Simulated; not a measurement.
# FeB3Pt: a trial structure relaxed, part 2 of 2

The task: take a trial cell of FeB3Pt to zero force and stress.

DFT PBE, scalar-relativistic, plane waves, PAW. The steps go on from the part before.

### Step 4. Final relaxation

The end of the coarse run is made exact in the group found at a tolerance of 0.06 Å and reduced to its primitive cell.

Input file input.yaml:

```yaml
crystal:
  lattice:
    - [4.1207750911, 0.0, 0.0]
    - [-2.0603875455, 3.5686959122, 0.0]
    - [0.0, 0.0, 5.084361387]
  atoms:
    - { symbol: Fe, position: [0.0, 0.0, 0.0], spin: 3.38 }
    - { symbol: B, position: [0.5, 0.0, 0.5] }
    - { symbol: B, position: [0.0, 0.5, 0.5] }
    - { symbol: B, position: [0.5, 0.5, 0.5] }
    - { symbol: Pt, position: [0.0, 0.0, 0.5] }
basis:
  ecutwfc: 420
kpoints:
  mp_grid: { grid: [12, 12, 8] }
hamiltonian:
  xc: pbe
scf:
  occupations: { method: gaussian, width: 0.1 }
output:
  forces: true
  stress: true
  eigenvalues: true
  populations: true
  write_density: true
  write_potential: true
  elf: true
  volumetric_format: npy
magnetization:
  spin_polarized: true
relax:
  adjacent_minimum: "off"
  f_tol: 0.01
  max_steps: 80
  cell: { stress_tol: 0.05 }
```

Launch:

```
$ dft run input.yaml --threads 1 --pin off --max-ram 2560MiB --backend cpu --events-out ev --progress --plain --runs-dir out
```

The log of the run:

```text
Warning: RAYON_NUM_THREADS=1 ignored (pool sized by the plan → 1); use --threads N
Engine: dft, x86_64-unknown-linux-gnu
Pseudopotentials: kind: paw
Pseudopotential: Fe, paw, valence charge 16, recommended cutoff 420 eV (normal), Fe.paw
Pseudopotential: B, paw, valence charge 3, recommended cutoff 420 eV (normal), B.paw
Pseudopotential: Pt, paw, valence charge 18, recommended cutoff 420 eV (normal), Pt.paw
Functional definition: PBE
  parameter kappa = 0.804
  parameter beta = 0.06672455060314922
  exchange = pbe_x(kappa = kappa, mu = beta*pi^2/3)
  correlation = pbe_c(beta = beta)
Crystal: 5 atoms, lattice volume = 74.770 Å³
Basis set: ecut = 420 eV, 1445 PW (Γ), exchange–correlation on 60×60×72 points (8 copies of the dense FFT grid, shifted against one another)
Bands: 29, of which v1, the nominal top of the filled ones, is band 22 counted from 1 (21 counted from 0)
Symmetry: 24 space group operations
Space group: P6/mmm (ITA 191), of the structure as read, at distance tolerance 4.2e-5 Å
Magnetic group: BNS 191.233 (UNI 1463), of the structure as read, at distance tolerance 4.2e-5 Å
k-points: 95 of 1152
Non-local potential: Fe, projectors of the file, l = 0: 3, l = 1: 2, l = 2: 3, l = 3: 1
Non-local potential: B, projectors of the file, l = 0: 2, l = 1: 2, l = 2: 1
Non-local potential: Pt, projectors of the file, l = 0: 3, l = 1: 2, l = 2: 2, l = 3: 1
PAW form: soft (Blöchl's): semilocal exchange-correlation on the pseudo side does not see the compensation charge
PAW one-centre angular grid: Fe, 590 points (default); XC on 64 Gauss nodes
PAW one-centre angular grid: B, 110 points (default); XC on 64 Gauss nodes
PAW one-centre angular grid: Pt, 590 points (default); XC on 64 Gauss nodes
Initial density: superposition of atomic densities (chi_scale 0.1, normalization cell)
Starting moments: Σ|m| = 3.38 μB on 1 of 5 sites
Initial wavefunctions: pseudopotential atomic-orbital guess
Functional: x = pbe(κ = 0.804, μ = 0.2195149727645171), c = pbe(β = 0.06672455060314922)
SCF iter   1: F=—  HF=-17468.091588 eV  |F-HF|=—  |Δ(HF+E_count)|=         —  Δρ=5.64e-2 (↑5.64e-2 ↓5.34e-2)  dr2=1.13e1  dr2_m=1.36e-1  M=3.051 μB ∫|m|=3.623 μB  β_m=0.30  ethr=3.10e-3  ⟨swp⟩=5.8  Hψ=21653  notcnv=0
Mixer restart at iter 1: flushing history
preconditioner: auto → Kerker (q_TF=auto, 2.488 Å⁻¹)  [metal: Δε(μ)=0.004 eV  Ē_g=7.631 eV  σ=0.100 eV  W_gap=0.02  n_scr=22 (ndim 8)  ℏωp=22.3 eV  f_vac=0.008  D(μ)=4.42/eV (n_scr^D=40)]
spin=Collinear: Kerker preconditioning applied to the charge; magnetization (m = ρ↑ − ρ↓) channel mixes plain (no charge-response kernel on spin).
SCF iter   2: F=—  HF=-17466.752476 eV  |F-HF|=—  |Δ(HF+E_count)|=    1.34e0  Δρ=3.01e-2 (↑2.67e-2 ↓3.01e-2)  dr2=2.49e0  dr2_m=9.42e-2  M=3.192 μB ∫|m|=3.645 μB  β_m=0.41  ethr=3.10e-3  ⟨swp⟩=2.1  Hψ=10469  notcnv=0  defer=248
SCF iter   3: F=—  HF=-17466.467528 eV  |F-HF|=—  |Δ(HF+E_count)|=   2.85e-1  Δρ=1.52e-2 (↑1.17e-2 ↓1.52e-2)  dr2=4.63e-1  dr2_m=2.18e-2  M=3.090 μB ∫|m|=3.616 μB  β_m=0.58  ethr=3.10e-3  ⟨swp⟩=2.0  Hψ=9738  notcnv=0  defer=254
SCF iter   4: F=—  HF=-17466.562517 eV  |F-HF|=—  |Δ(HF+E_count)|=   9.50e-2  Δρ=8.67e-3 (↑8.67e-3 ↓5.18e-3)  dr2=1.08e-1  dr2_m=1.12e-2  M=3.030 μB ∫|m|=3.580 μB  β_m=0.58  ethr=1.08e-3  ⟨swp⟩=2.5  Hψ=9570  notcnv=0  defer=264
SCF iter   5: F=—  HF=-17466.542915 eV  |F-HF|=—  |Δ(HF+E_count)|=         —  Δρ=7.87e-3 (↑2.92e-3 ↓7.87e-3)  dr2=5.51e-2  dr2_m=1.55e-2  M=2.949 μB ∫|m|=3.493 μB  β_m=0.58  ethr=2.51e-4  ⟨swp⟩=2.0  Hψ=8257  notcnv=0  defer=281
Mixer restart at iter 5: flushing history
SCF iter   6: F=—  HF=-17466.545786 eV  |F-HF|=—  |Δ(HF+E_count)|=   2.87e-3  Δρ=4.10e-3 (↑4.10e-3 ↓1.85e-3)  dr2=1.38e-2  dr2_m=3.26e-3  M=2.959 μB ∫|m|=3.507 μB  β_m=0.67  ethr=1.28e-4  ⟨swp⟩=2.0  Hψ=7413  notcnv=0  defer=273
SCF iter   7: F=—  HF=-17466.542826 eV  |F-HF|=—  |Δ(HF+E_count)|=   2.96e-3  Δρ=2.94e-3 (↑9.93e-4 ↓2.94e-3)  dr2=1.41e-2  dr2_m=1.07e-3  M=2.945 μB ∫|m|=3.491 μB  β_m=0.71  ethr=3.22e-5  ⟨swp⟩=2.0  Hψ=10415  notcnv=0  defer=282
SCF iter   8: F=—  HF=-17466.541291 eV  |F-HF|=—  |Δ(HF+E_count)|=   1.53e-3  Δρ=1.27e-3 (↑5.08e-4 ↓1.27e-3)  dr2=2.37e-3  dr2_m=1.66e-4  M=2.953 μB ∫|m|=3.506 μB  β_m=0.85  ethr=3.22e-5  ⟨swp⟩=2.0  Hψ=6918  notcnv=0  defer=283
SCF iter   9: F=—  HF=-17466.541705 eV  |F-HF|=—  |Δ(HF+E_count)|=   4.14e-4  Δρ=3.33e-4 (↑3.33e-4 ↓3.23e-4)  dr2=4.91e-4  dr2_m=6.71e-7  M=2.952 μB ∫|m|=3.508 μB  β_m=0.80  ethr=5.51e-6  ⟨swp⟩=1.9  Hψ=6690  notcnv=0  defer=283
SCF iter  10: F=—  HF=-17466.541644 eV  |F-HF|=—  |Δ(HF+E_count)|=   6.09e-5  Δρ=3.34e-4 (↑1.30e-4 ↓3.34e-4)  dr2=1.36e-4  dr2_m=1.15e-5  M=2.950 μB ∫|m|=3.506 μB  β_m=0.90  ethr=1.14e-6  ⟨swp⟩=2.2  Hψ=8236  notcnv=0  defer=283
SCF iter  11: F=—  HF=-17466.541675 eV  |F-HF|=—  |Δ(HF+E_count)|=   3.11e-5  Δρ=1.42e-4 (↑5.90e-5 ↓1.42e-4)  dr2=2.61e-5  dr2_m=1.67e-6  M=2.949 μB ∫|m|=3.505 μB  β_m=0.95  ethr=3.17e-7  ⟨swp⟩=2.0  Hψ=6307  notcnv=0  defer=283
SCF iter  12: F=—  HF=-17466.541666 eV  |F-HF|=—  |Δ(HF+E_count)|=   9.48e-6  Δρ=2.10e-5 (↑9.89e-6 ↓2.10e-5)  dr2=7.90e-7  dr2_m=6.34e-8  M=2.949 μB ∫|m|=3.505 μB  β_m=0.98  ethr=6.08e-8  ⟨swp⟩=2.0  Hψ=6375  notcnv=0  defer=283
SCF iter  13: F=—  HF=-17466.541666 eV  |F-HF|=—  |Δ(HF+E_count)|=   2.90e-7  Δρ=4.00e-6 (↑3.55e-6 ↓4.00e-6)  dr2=2.36e-8  dr2_m=5.36e-9  M=2.949 μB ∫|m|=3.505 μB  β_m=0.99  ethr=1.84e-9  ⟨swp⟩=2.0  Hψ=7019  notcnv=0  defer=283
SCF iter  14: F=-17466.541666 eV  HF=-17466.541666 eV  |F-HF|=1.16e-8  |Δ(HF+E_count)|=   2.53e-8  Δρ=4.07e-6 (↑7.40e-7 ↓4.07e-6)  dr2=1.58e-8  dr2_m=2.26e-9  M=2.949 μB ∫|m|=3.505 μB  ethr=5.49e-11  ⟨swp⟩=11.3  Hψ=33866  notcnv=0
SCF 1 converged in 14 iterations: F = -17466.541666 eV  dr2 = 1.58e-8
relax step   1: F+E_penalty+E_count = -17466.54166615 eV  Δ(F+E_penalty+E_count) = +0.000e0 eV  max|allowed force component| = 5.916e-31 eV/Å  Δτ_max = 0.0000 Å  P = -0.296 GPa  Ω = 74.770 Å³  (14 SCF iters, dr2 threshold 1.00e-7 eV, accepted)
[... 15 lines left out ...]
relax step   2: F+E_penalty+E_count = -17466.54197863 eV  Δ(F+E_penalty+E_count) = -3.125e-4 eV  max|allowed force component| = 6.285e-30 eV/Å  Δτ_max = 0.0000 Å  P = -0.062 GPa  Ω = 74.717 Å³  energy of the carried Pulay correction = +4.511e-5 eV  (7 SCF iters, dr2 threshold 5.00e-7 eV, accepted)
[... 11 lines left out ...]
relax step   3: F+E_penalty+E_count = -17466.54200903 eV  Δ(F+E_penalty+E_count) = -3.040e-5 eV  max|allowed force component| = 2.649e-29 eV/Å  Δτ_max = 0.0000 Å  P = +0.003 GPa  Ω = 74.689 Å³  energy of the carried Pulay correction = +6.839e-5 eV  (6 SCF iters, dr2 threshold 2.05e-8 eV, accepted)
[... 11 lines left out ...]
relax step   4: F+E_penalty+E_count = -17466.54193887 eV  Δ(F+E_penalty+E_count) = +7.016e-5 eV  max|allowed force component| = 1.801e-29 eV/Å  Δτ_max = 0.0000 Å  P = +0.002 GPa  Ω = 74.689 Å³  stress off target by 4.28e-3 GPa  SCF on the basis re-selected at this cell (its energy is not comparable with the rows above)  (6 SCF iters)
basis re-selected at this cell: Δ(F+E_penalty+E_count) = +7.016e-5 eV, ΔP = -0.001 GPa vs the last step (what re-selecting the basis moved, of the pressure what is left beyond the Pulay correction that the steps carried, after the strain that the cell walked since its last selection, with what the two solves' SCF thresholds leave and, on support functions, any second-order correction that the steps lacked; it is no measure of the basis error at this ecutwfc). This SCF's stress stands 4.28e-3 GPa from its target on what of the cell is left free (relax.cell.stress_tol is 5.00e-2 GPa) and its largest allowed force component is 1.80e-29 eV/Å (relax.f_tol is 1.00e-2 eV/Å): within both
SCF converged after 6 iterations
Magnetization: 2.9475 μB (22.9738 up, 20.0262 down)
Absolute magnetization: 3.5064 μB (∫|ρ↑−ρ↓|, with the PAW one-centre terms)
Spin contamination: 0.2104 ħ² per cell (⟨S²⟩ above its minimum at these occupations)
Per-site moments (μB) at R_I (Å): [(3.058387774136452, 1.0495864338473098), (-0.016839300752218185, 0.8490735331964752), (-0.016839300752218345, 0.8490735331964749), (-0.01683930075221851, 0.8490735331964752), (-0.013979996553780865, 0.8490735331964749)]
Free energy (F): -17466.541939 eV
Harris-Foulkes:  -17466.541939 eV  (|F-HF|=7.28e-12)
Internal energy: -17466.529045 eV  (E = F + TS)
E sigma→0 (E₀):  -17466.535492 eV
Entropy (-TS):   -0.012894 eV (-2.579 meV/atom)
Fermi energy:    10.260069 eV
--- Per-component energies (eV) ---
  E_band       = -737.877274
  E_kinetic    = 1117.560704
  E_local      = -6203.256002  (includes V_loc(G=0)·N_el)
  E_nonlocal   = 461.255524
  E_hartree    = 2526.504554
  E_xc         = -469.026685
  E_vxc        = -559.684101  (∫ρ·V_xc dr)
  E_paw        = -11062.453093  (= ΣΔE_a)
  E_vpaw       = -606.763429  (= ΣTr[D̂ρ^β])
  E_aug_tail   = 0.001042  (compensation charges beyond the density's cutoff)
  E_ewald      = -3837.115090
  E_smearing   = -0.012894  (= −TS)
  E_closure    = -0.000000  (closes the sum)
  Σ components = -17466.541939   (vs F -17466.541939, Δ=0.00e0)
--- Forces (eV/Å), atoms counted from 1 ---
  atom   1  Fe    -0.00000000    -0.00000000     0.00000000
  atom   2  B      0.00000000     0.00000000     0.00000000
  atom   3  B      0.00000000     0.00000000     0.00000000
  atom   4  B      0.00000000    -0.00000000     0.00000000
  atom   5  Pt     0.00000000     0.00000000     0.00000000
  max |Σ_I F_I| component: 2.56e-29 eV/Å
--- Stress (GPa, compression-positive) ---
        0.001177       0.000000      -0.000000
        0.000000       0.001177      -0.000000
        0.000000      -0.000000       0.004279
  P = ⅓ Tr σ = 0.0022 GPa (0.022 kbar)
--- Band table (eV; the first three rows and the last of 190) ---
  k-point 0 ↑: bands = ["-90.8170", "-78.7109", "-45.2433", "-45.2433", "-45.0161", "-44.7453", "-44.7453", "-44.6486", "-3.5074", "1.8001", "1.8001", "3.4919", "3.9093", "4.4884", "4.4884", "5.4197", "6.2943", "6.2943", "7.5252", "7.5889", "7.5889", "7.5969", "7.5969", "11.2067", "13.0554", "13.0554", "13.6604", "13.6604", "15.0259"]
[... 3 lines left out ...]
--- Relaxed structure (3 steps of the walk, 3 accepted, 1 SCFs on fresh bases) ---
  F+E_penalty+E_count = -17466.54193887 eV   max|allowed force component| = 1.801e-29 eV/Å   (the final SCF, on the basis selected at the relaxed cell)
  cell:  # Å, volume = 74.6892 Å³
    - [4.116720160952608, -2.8838981085723034e-11, 0.0]
    - [-2.058360080451328, 3.5651842396709403, 0.0]
    - [0.0, 0.0, 5.088903921683926]
  atoms:
    - { symbol: Fe, position: [-5.72619344263021e-37, -2.824852495333149e-36, 0.0] }
    - { symbol: B, position: [0.5, 0.0, 0.5] }
    - { symbol: B, position: [-2.7755575615628914e-17, 0.4999999999999999, 0.5] }
    - { symbol: B, position: [0.4999999999999999, 0.49999999999999994, 0.5] }
    - { symbol: Pt, position: [3.128985468526161e-36, 1.9675589522232177e-37, 0.5] }
--- Löwdin populations: 5 sites ---
  site symbol       q [e]    m [muB]
     0     Fe     15.3875     3.1922
     1      B      3.3619    -0.0641
     2      B      3.3619    -0.0641
     3      B      3.3619    -0.0641
     4     Pt     17.1897     0.0054
  spilling = 0.007838 (of n_electrons = 43.000000)
```

It took 50 s on 1 thread of Intel Xeon 6975P-C (Granite Rapids), shared host; peak memory 0.62 GiB.

Step by step:

```
step  E - E(step 1) (eV/cell)  largest force component (eV/Å)  pressure (GPa)  volume (Å³)
   1                   0.0000                          0.0000           -0.30        74.77
   2                  -0.0003                          0.0000           -0.06        74.72
   3                  -0.0003                          0.0000            0.00        74.69
   4                  -0.0003                          0.0000            0.00        74.69
```

Step 1 is the start. Step 4 repeats the geometry before it on a plane-wave basis chosen anew for that cell, so its energy need not be comparable with the rows above.

|  | before | after | change |
| --- | --- | --- | --- |
| a (Å) | 4.121 | 4.117 | -0.1 % |
| b (Å) | 4.121 | 4.117 | -0.1 % |
| c (Å) | 5.084 | 5.089 | +0.1 % |
| volume (Å³/atom) | 14.95 | 14.94 | -0.1 % |
| shortest distance (Å) | 2.060 | 2.058 | -0.1 % |
| space group (0.01 Å) | P6/mmm | P6/mmm | same |

Forces and stress were held to the start's 24 operations: a distortion of lower symmetry was not tested.

By site:

```csv
atom,moment in the atom's sphere (μB),Löwdin electrons
Fe1,3.06,15.39
B2,-0.02,3.36
B3,-0.02,3.36
B4,-0.02,3.36
Pt5,-0.01,17.19
```

The Löwdin counts miss 0.34 of the 43 electrons, which the atomic orbitals do not span, so they are no charges.

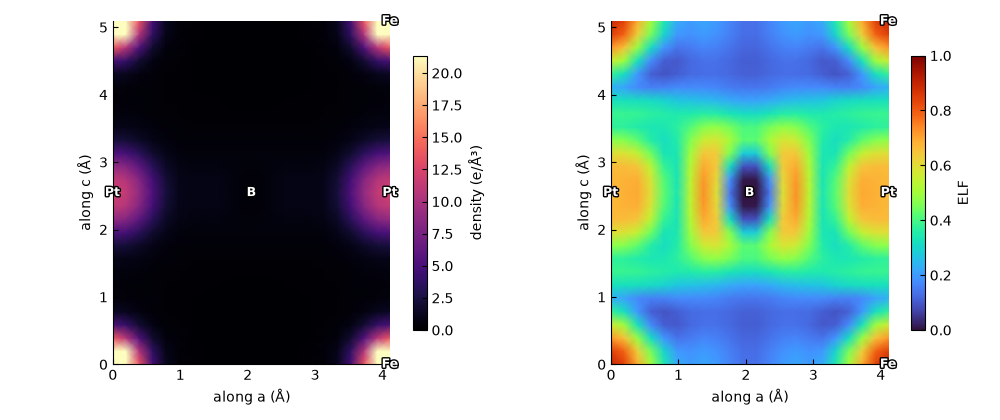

Density (left) and ELF (right) in a lattice plane of the grid's cell (edges 4.12 and 5.09 Å, at 0.000 of the third edge), which holds Fe and B and Pt. Only atoms in the plane are labelled; the density scale stops at 21.36 e/Å³. Both are smooth fields of the valence electrons: close to the nuclei they are not physical.

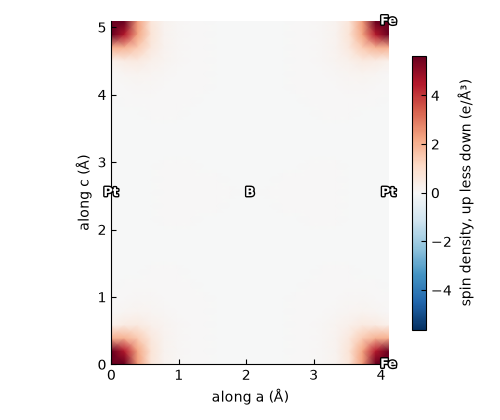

Spin density in a lattice plane of the grid's cell (edges 4.12 and 5.09 Å, at 0.000 of the third edge), which holds Fe and B and Pt.

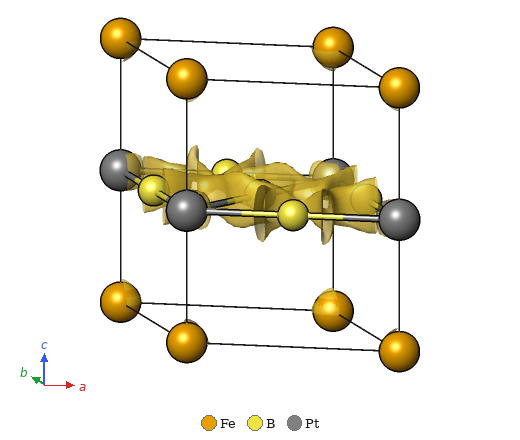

Surface of ELF = 0.67, drawn in one cell.

Maxima of ELF outside the ion cores: 0.73 on the B–B line, 0.8 Å from B; 0.73 on the B–Pt line, 0.7 Å from B.

### Step 5. Summary of results

The summary covers parts 1 to 2. Changes of volume or cell count from the first structure of part 1.

| quantity | value |
| --- | --- |
| symmetry at the end (tolerance 0.05 Å) | space group P6/mmm (No. 191) |
| conventional cell | a = 4.117 Å, b = 4.117 Å, c = 5.089 Å, α = 90.00°, β = 90.00°, γ = 120.00° |
| volume | 14.94 Å³/atom |
| energy over the elements | +0.94 eV/atom |
| gap on the mesh | none (metal) |
| total moment | 2.95 μB/cell |

**Reading.** The space group P6/mmm (No. 191) is kept, and the volume per atom grows by 22.4 % from the first guess. The formation energy is positive, so the separate elements lie lower. No finished test with a distortion of lower symmetry is shown, so the end may be a saddle point. The runs treat Pt without spin-orbit coupling. Other magnetic orders were not searched.
